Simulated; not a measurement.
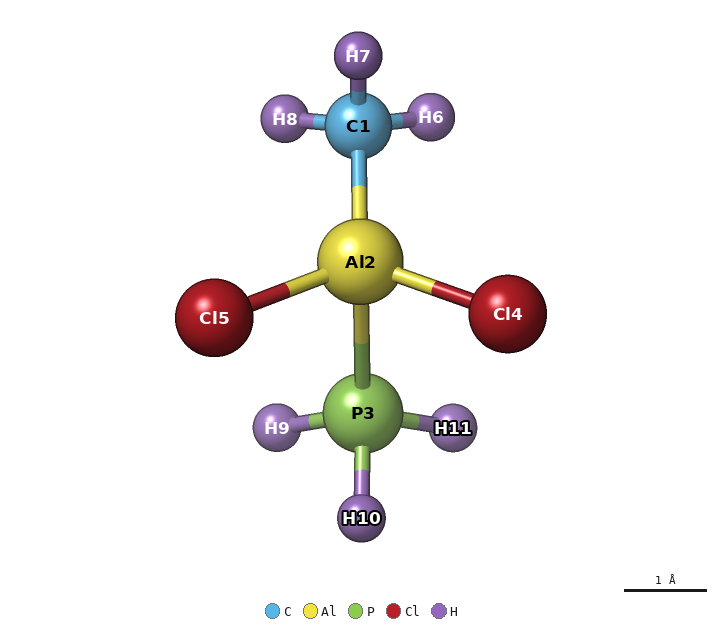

The geometry was computed by an optimisation with PBE-D4/def2-SVP. No frequency run is at hand to confirm it as a minimum.

List the bonds and their lengths.

| bond | length (Å) |
| --- | --- |
| C1–Al2 | 1.952 |
| C1–H6 | 1.110 |
| C1–H7 | 1.111 |
| C1–H8 | 1.110 |
| Al2–P3 | 2.534 |
| Al2–Cl4 | 2.149 |
| Al2–Cl5 | 2.149 |
| P3–H9 | 1.430 |
| P3–H10 | 1.427 |
| P3–H11 | 1.430 |

Time and hardware: the calculation behind this (11 atoms in its input) took 26 s (wall time) on 4 threads of Arm Neoverse V2. The host was shared, and the program was a development build.
